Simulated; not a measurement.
# Simulated STM of Hf2CS2 MXene, 3 layers, AB, part 3 of 3

Aim: Tersoff-Hamann images and vacuum spectra of Hf2CS2 MXene, 3 layers, AB.

Plane-wave DFT, PBE-D4, built-in PAW (the session's first sound run).

So far. Step 2 (Relaxation): The lattice constant a goes from 3.289 to 3.417 Å. Step 3 (Images and spectra): Over the biases and setpoints the corrugation runs from 0.040 to 0.55 Å.

## (4) The same run with other settings

Level of this step: plane-wave DFT, PBE-D4, built-in PAW; Tersoff-Hamann images.

A run with a changed input: it repeats the earlier run that gave the images with kpoints.mp_grid.grid from [24, 24, 1] to [5, 5, 1]; its output block differs too.

Input file input.yaml:

```yaml
crystal:
  lattice:
    - [3.4166463239, 0.0, 0.0]
    - [-1.7083231619, 2.9589025122, 0.0]
    - [0.0, 0.0, 40.3054230165]
  atoms:
    - { symbol: S, position: [0.3333333333, 0.6666666667, 0.2108897355] }
    - { symbol: Hf, position: [0.6666666667, 0.3333333333, 0.2495209064] }
    - { symbol: C, position: [0.0, 0.0, 0.28217944] }
    - { symbol: Hf, position: [0.3333333333, 0.6666666667, 0.3147909986] }
    - { symbol: S, position: [0.6666666667, 0.3333333333, 0.3533811006] }
    - { symbol: S, position: [0.6666666667, 0.3333333333, 0.4356942911] }
    - { symbol: Hf, position: [0.0, 0.0, 0.4741606002] }
    - { symbol: C, position: [0.3333333333, 0.6666666667, 0.5067833135] }
    - { symbol: Hf, position: [0.6666666667, 0.3333333333, 0.5393619246] }
    - { symbol: S, position: [0.0, 0.0, 0.5778797181] }
    - { symbol: S, position: [0.3333333333, 0.6666666667, 0.6466867128] }
    - { symbol: Hf, position: [0.6666666667, 0.3333333333, 0.6852832146] }
    - { symbol: C, position: [0.0, 0.0, 0.7178499961] }
    - { symbol: Hf, position: [0.3333333333, 0.6666666667, 0.7505055499] }
    - { symbol: S, position: [0.6666666667, 0.3333333333, 0.7891102645] }
kpoints:
  mp_grid: { grid: [5, 5, 1] }
hamiltonian:
  xc: pbe
  dispersion: d4
scf:
  occupations: { method: fermi_dirac, width: 0.05 }
  convergence: { dr2_threshold: 1.0e-09 }
  n_extra_bands: 24
efield:
  axis: 3
  dipole_correction: true
  ramp_position: 0.97
  ramp_width: 0.06
output:
  band_densities: [{ e_range: [-2.0, 0] }, { e_range: [0, 2.0] }]
  write_potential: true
  write_density: true
  volumetric_format: npy
```

On the command line:

```
$ dft run input.yaml --threads 4 --pin off --max-ram 6144MiB --backend cpu --events-out ev --progress --plain --runs-dir out
```

Numbers of over 12 decimals in the logs are rounded to 6 here.

Output:

```text
[...]
Crystal: 15 atoms, lattice volume = 407.469 Å³
Basis set: ecut = 420 eV, 7959 PW (Γ)
Bands: 126, of which v1, the nominal top of the filled ones, is band 102 counted from 1 (101 counted from 0)
Symmetry: 6 space group operations
[...]
k-points: 5 of 25 (time reversal used)
[...]
SCF iter   1: F=—  HF=-100515.176230 eV  |F-HF|=—  |Δ(HF+E_count)|=         —  Δρ=2.29e-3  dr2=8.06e-2  ethr=1.77e-3  p=0.000 e·Å  D=6.79e-5 V/Å  ΔV_dip=-0.00 eV  dr2_dipole=7.93e-3  V_vac-E_F(+/−)=6.34/6.35 eV  ⟨swp⟩=6.6  Hψ=2364  notcnv=0  defer=50
[...]
SCF iter  11: F=-100515.188652 eV  HF=-100515.188652 eV  |F-HF|=4.37e-11  |Δ(HF+E_count)|=  4.37e-11  Δρ=1.18e-7  dr2=5.67e-11  ethr=1.00e-12  p=-0.000 e·Å  D=-7.65e-5 V/Å  ΔV_dip=0.00 eV  dr2_dipole=1.74e-11  V_vac-E_F(+/−)=6.31/6.31 eV  ⟨swp⟩=3.0  Hψ=1463  notcnv=0
SCF 1 converged in 11 iterations: F = -100515.188652 eV  dr2 = 5.67e-11
[...]
SCF converged after 11 iterations
Free energy (F): -100515.188652 eV
[...]
Internal energy: -100515.160258 eV  (E = F + TS)
E sigma→0 (E₀):  -100515.174455 eV
Entropy (-TS):   -0.028394 eV (-1.893 meV/atom)
Fermi energy:    6.063634 eV
Dipole field:    D = -0.000073 V/Å  (p = -0.000163 e·Å, saw-weighted, corrected)
Work function:   Φ+ = 6.3097 eV   Φ− = 6.3068 eV
[...]
--- Band table (eV; the first three rows and the last of 5) ---
  k-point 0: bands = [... 98 lower, 6.6734, 6.6734, 6.6979, 6.6979, 7.8035, 7.8035, 7.8242, 7.8242, ... 20 higher]
  k-point 1: bands = [... 98 lower, 5.6846, 5.6864, 5.7040, 5.8850, 6.9491, 7.0213, 7.0960, 8.8612, ... 20 higher]
  k-point 2: bands = [... 98 lower, 5.3294, 5.4358, 5.5356, 5.5638, 5.9516, 6.1164, 6.2461, 9.0159, ... 20 higher]
  k-point 4: bands = [... 98 lower, 4.1752, 4.5486, 4.6766, 4.8349, 7.5435, 7.6754, 7.7847, 9.8960, ... 20 higher]
--- Band densities, each state counted as filled ---
  window                                       electrons  max residual (eV)  cut levels
  e_range: [-2, 0]                             18.880000             2.3e-6           0
  e_range: [0, 2]                               6.400000             2.4e-4           0
```

Wall time 14 s (4 threads of Arm Neoverse V1, shared host); peak memory 1.2 GiB; 55 s of CPU time.

| quantity | this run | earlier run | difference |
| --- | --- | --- | --- |
| work function, upper face (eV) | 6.310 | 6.129 | 0.18 |
| dipole along the normal (e·Å) | -1.63e-4 | 4.65e-4 | -6.3e-4 |
| decay constant at -2 V (Å⁻¹) | 1.472 | 1.451 | 0.021 |
| corrugation at -2 V, setpoint from 3 Å (Å) | 0.4639 | 0.5089 | -0.045 |
| decay constant at +2 V (Å⁻¹) | 1.261 | 1.226 | 0.035 |
| corrugation at +2 V, setpoint from 3 Å (Å) | 0.4299 | 0.4401 | -0.010 |

What moves beyond 0.01 in its unit (for the dipole 0.5 % and 5e-5 e·Å, for corrugations under 0.1 Å a tenth of their size): work function, upper face (+0.181 eV), dipole along the normal (-0.000629 e·Å), corrugation at -2 V, setpoint from 3 Å (-0.045 Å), decay constant at +2 V (+0.035 Å⁻¹) and decay constant at -2 V (+0.0212 Å⁻¹), among others.

The change shows in the results, which are not taken further.

## (5) Varying the input: efield.amplitude = 0.1

Another changed input: it repeats the earlier run that gave the images with efield.amplitude to 0.1; its output block differs too.

Edit input.yaml of step 4 so:

```diff
@@ -22,3 +22,3 @@
 kpoints:
-  mp_grid: { grid: [5, 5, 1] }
+  mp_grid: { grid: [24, 24, 1] }
 hamiltonian:
@@ -35,2 +35,3 @@
   ramp_width: 0.06
+  amplitude: 0.1
 output:
```

Output:

```text
[...]
Crystal: 15 atoms, lattice volume = 407.469 Å³
Basis set: ecut = 420 eV, 7959 PW (Γ)
Bands: 126, of which v1, the nominal top of the filled ones, is band 102 counted from 1 (101 counted from 0)
Symmetry: 6 space group operations
[...]
k-points: 61 of 576 (time reversal used)
[...]
SCF iter   1: F=—  HF=-100524.264568 eV  |F-HF|=—  |Δ(HF+E_count)|=         —  Δρ=7.44e-2  dr2=3.75e1  ethr=3.10e-3  p=0.142 e·Å  D=6.31e-2 V/Å  ΔV_dip=-2.54 eV  dr2_dipole=3.79e-3  V_vac-E_F(+/−)=8.53/7.36 eV  ⟨swp⟩=6.9  Hψ=30229  notcnv=0  defer=488
[...]
SCF iter  13: F=-100515.331267 eV  HF=-100515.331267 eV  |F-HF|=5.97e-10  |Δ(HF+E_count)|=  2.33e-10  Δρ=2.81e-7  dr2=7.02e-10  ethr=1.00e-12  p=0.141 e·Å  D=6.25e-2 V/Å  ΔV_dip=-2.52 eV  dr2_dipole=2.40e-10  V_vac-E_F(+/−)=6.70/5.50 eV  ⟨swp⟩=14.7  Hψ=36515  notcnv=0
SCF 1 converged in 13 iterations: F = -100515.331267 eV  dr2 = 7.02e-10
[...]
SCF converged after 13 iterations
Free energy (F): -100515.331267 eV
[...]
Internal energy: -100515.306909 eV  (E = F + TS)
E sigma→0 (E₀):  -100515.319088 eV
Entropy (-TS):   -0.024358 eV (-1.624 meV/atom)
Fermi energy:    6.232136 eV
Dipole field:    D = 0.062482 V/Å  (p = 0.140698 e·Å, saw-weighted, corrected)
Work function:   not extracted (applied field tilts the vacuum); planar V_es + V_field profile in the machine report
[...]
--- Band table (eV; the first three rows and the last of 61) ---
  k-point 0: bands = [... 98 lower, 6.6726, 6.6726, 6.6945, 6.6945, 7.7958, 7.7958, 7.8244, 7.8244, ... 20 higher]
  k-point 1: bands = [... 98 lower, 6.4665, 6.4836, 6.5606, 6.5812, 7.8105, 7.8369, 7.8444, 7.9056, ... 20 higher]
  k-point 2: bands = [... 98 lower, 6.2405, 6.2774, 6.3172, 6.3366, 7.6902, 7.7339, 7.7481, 8.1432, ... 20 higher]
  k-point 60: bands = [... 98 lower, 4.1276, 4.1295, 4.1392, 4.4997, 9.0140, 9.0254, 9.0275, 9.1166, ... 20 higher]
--- Band densities, each state counted as filled ---
  window                                       electrons  max residual (eV)  cut levels
  e_range: [-2, 0]                             17.142361             5.1e-6           0
  e_range: [0, 2]                               6.444444             4.9e-4           0
```

The job ended after 3.4 min (4 threads; peak memory 3.4 GiB).

Numbers from this step:

```yaml
energy_at_zero_smearing: -100515.3191 eV
dipole_along_the_normal: 0.1407 e·Å
decay_constant_at_minus_2_v: 1.485 Å⁻¹
decay_constant_at_plus_2_v: 1.268 Å⁻¹
```

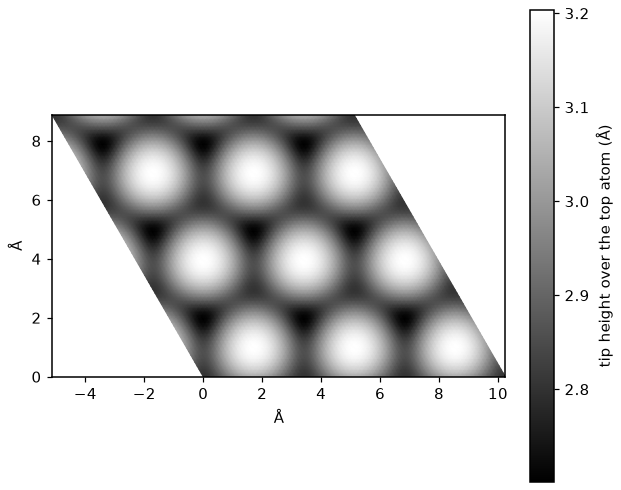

Tip height over the top atom over a1 and a2. Constant current at the density 7.609e-05 e/Å^3, sample bias -2 V. The cell is repeated, with its origin at the lower left corner.

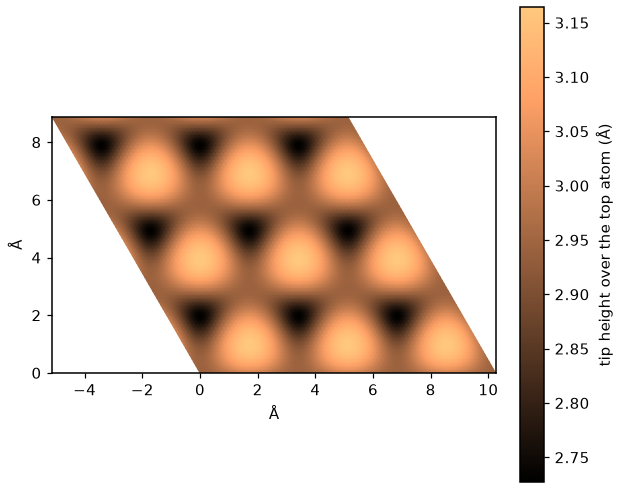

Tip height over the top atom over a1 and a2. Constant current at the density 5.585e-05 e/Å^3, sample bias +2 V. The cell is repeated, with its origin at the lower left corner.

| quantity | this run | earlier run | difference |
| --- | --- | --- | --- |
| dipole along the normal (e·Å) | 0.1407 | 4.65e-4 | 0.14 |
| decay constant at -2 V (Å⁻¹) | 1.485 | 1.451 | 0.035 |
| corrugation at -2 V, setpoint from 3 Å (Å) | 0.5062 | 0.5089 | -0.0028 |
| decay constant at +2 V (Å⁻¹) | 1.268 | 1.226 | 0.042 |
| corrugation at +2 V, setpoint from 3 Å (Å) | 0.4392 | 0.4401 | -9.1e-4 |

The applied field differs between the two, so the dipoles differ in any case.

Besides the dipole, what moves beyond 0.01 in its unit (for the dipole 0.5 % and 5e-5 e·Å, for corrugations under 0.1 Å a tenth of their size): decay constant at +2 V (+0.0419 Å⁻¹) and decay constant at -2 V (+0.0346 Å⁻¹).

## (6) Summary of results

| Item | Value |
| --- | --- |
| work function | 6.13 eV |
| filled states, sample bias -0.8 V, setpoint the mean density at 3 Å | corrugation 0.36 Å, highest over S |
| filled states, sample bias -0.8 V, setpoint the mean density at 5 Å | corrugation 0.057 Å, highest over S |
| filled states, sample bias -2 V, setpoint the mean density at 3 Å | corrugation 0.51 Å, highest over S |
| filled states, sample bias -2 V, setpoint the mean density at 5 Å | corrugation 0.11 Å, highest over S |
| filled states, sample bias -3 V, setpoint the mean density at 3 Å | corrugation 0.45 Å, highest over S |
| filled states, sample bias -3 V, setpoint the mean density at 5 Å | corrugation 0.11 Å, highest over S |
| empty states, sample bias +0.8 V, setpoint the mean density at 3 Å | corrugation 0.55 Å, highest over S |
| empty states, sample bias +0.8 V, setpoint the mean density at 5 Å | corrugation 0.13 Å, highest over S |
| empty states, sample bias +2 V, setpoint the mean density at 3 Å | corrugation 0.44 Å, highest over S |
| empty states, sample bias +2 V, setpoint the mean density at 5 Å | corrugation 0.077 Å, highest over S |
| empty states, sample bias +3 V, setpoint the mean density at 3 Å | corrugation 0.33 Å, highest over S |
| empty states, sample bias +3 V, setpoint the mean density at 5 Å | corrugation 0.040 Å, highest over S |

What this shows: The bright spots lie over S in the filled states and over S in the empty states, with corrugations from 0.040 to 0.55 Å. Between 3 and 5 Å the density falls as exp(−2κz) with κ from 1.08 to 1.51 Å⁻¹, so the current drops by a factor of 8.7 to 20 per ångström. The Tersoff-Hamann model takes an s-wave tip and leaves out forces between tip and sample. The main runs have no spin polarisation; a magnetic state could lie lower and would change these results. Spin-orbit coupling is left out, which matters for the bands of elements this heavy. The MXene's terminations sit over the metal atoms of its far layer; the site over carbon or nitrogen, which some compounds prefer, was not run.

[Logs are printed without paths, hosts, clocks, repeated set-up lines and the standing remarks that a program may print on its own settings, such as how far it seeks lower states.]

[Hosts, paths, dates, database ids (printed as entryN), source tags and the programs' standing remarks are cut or masked in the printed files.]
